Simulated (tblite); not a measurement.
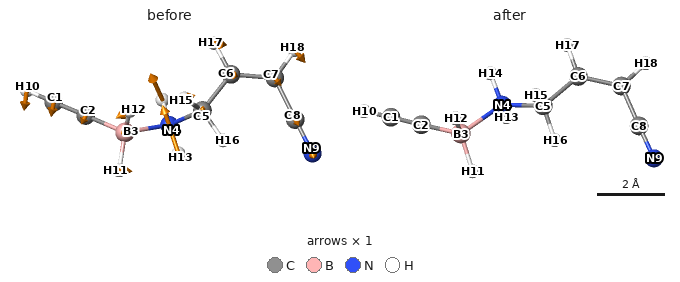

The structure of C$_{6}$H$_{9}$BN$_{2}$ before (left) and after (right) a relaxation, at one scale. The orange arrows give the displacements, at their true length.

The picture is a ball-and-stick view, seen at a tilt.

Computed with GFN2-xTB geometry optimisation, gas phase (tblite 0.8.0). 

What changed between the two?

The largest move after the best rigid fit is that of H13, 1.20 Å. By element the largest moves are H 1.20 Å, N 0.67 Å, C 0.48 Å, B 0.15 Å. Near-neighbour distances that change, for instance: B3–N4 1.546 → 1.663 Å, N4–H14 1.055 → 1.017 Å, C1–C2 1.239 → 1.202 Å, C7–C8 1.445 → 1.410 Å. Bond angles that change, for instance: C2–B3–N4 111.3° → 103.5°, C2–B3–H11 107.2° → 113.4°, C8–C7–H18 121.0° → 115.0°. Groups turn about B3–N4 by about 35°, N4–C5 by about 35°, C5–C6 by about 20°. The energy falls by 17.3 kcal/mol in 97 geometry steps.

Cost: the GFN2-xTB geometry optimisation behind this (18 atoms in its input) needed 0.55 s (wall time) on one thread of Intel Xeon 6975P-C, with a peak memory of 0.18 GiB. The host was shared with other jobs.
